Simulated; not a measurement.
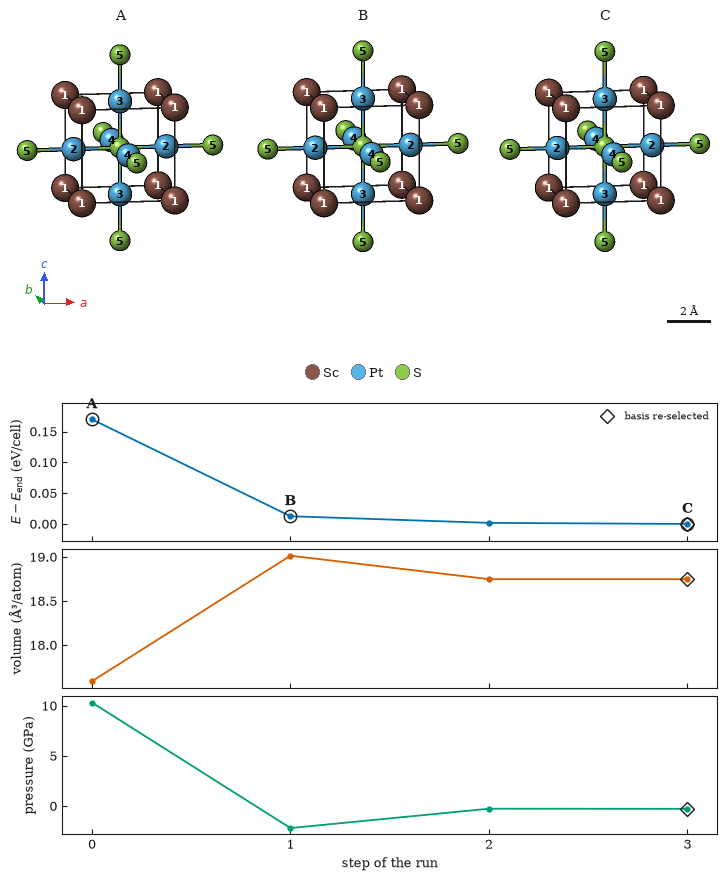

Frames of a relaxation of a crystal of ScPt3S (a generated structure, set up in Pm-3m) (coarse preliminary run), marked on the history of the run. Style: ball-and-stick. Shown: the cell of the calculation, slightly off an axis.

Computed with DFT PBE, scalar-relativistic, plane waves, PAW.

Input
```yaml
crystal:
  lattice:
    - [4.4470953, 0.0, 0.0]
    - [0.0, 4.4470953, 0.0]
    - [0.0, 0.0, 4.4470953]
  atoms:
    - { symbol: Sc, position: [0.0, 0.0, 0.0] }
    - { symbol: Pt, position: [0.0, 0.5, 0.5] }
    - { symbol: Pt, position: [0.5, 0.5, 0.0] }
    - { symbol: Pt, position: [0.5, 0.0, 0.5] }
    - { symbol: S, position: [0.5, 0.5, 0.5] }
basis:
  ecutwfc: 420
kpoints:
  mp_grid: { grid: [4, 4, 4] }
hamiltonian:
  xc: pbe
scf:
  occupations: { method: gaussian, width: 0.1 }
  lower_state_search: "off"
output:
  forces: true
  stress: true
  eigenvalues: true
relax:
  adjacent_minimum: "off"
  f_tol: 0.04
  max_steps: 70
  cell: { stress_tol: 0.4 }
```

Command:
```bash
dft run input.yaml --threads 1 --pin off --max-ram 2560MiB --backend cpu --events-out ev --progress --plain --runs-dir out
```

Question: What happens along the run?

Answer: The atoms keep their places relative to the cell (all moves are under 0.005 Å). The drawn cell changes as follows: a = b = c 4.447 → 4.543 Å (+2.1 %); the volume changes by +6.6 %. Some distances before and after: Pt2–S5 2.224 → 2.271 Å. The space group stays Pm-3m (No. 221). The energy falls by 0.170 eV per cell of the calculation in 2 accepted moves (3 points after the start). All forces vanish by symmetry, so only the cell relaxes. The pressure goes from 10.32 to −0.28 GPa. At 1 point the geometry stayed and the basis and grid were re-selected for the new cell (energy shift of 1.7 meV per cell of the calculation at most each time). Cost: 17 s on 1 thread of Arm Neoverse N1, on a shared host, peak memory 0.37 GiB. Energy changes below include the shifts from bases selected anew. From step 0 to 1: volume +8.1 %, energy −0.157 eV per cell of the calculation. From step 1 to 3: volume −1.4 %, energy −12.5 meV per cell of the calculation.

| step | E − E(0), meV/atom | pressure, GPa | volume, Å³/atom | note |
| --- | --- | --- | --- | --- |
| 0 | 0.00 | 10.32 | 17.590 |  |
| 1 | -31.44 | -2.20 | 19.014 |  |
| 2 | -33.60 | -0.27 | 18.748 |  |
| 3 | -33.94 | -0.28 | 18.748 | same geometry, new basis |
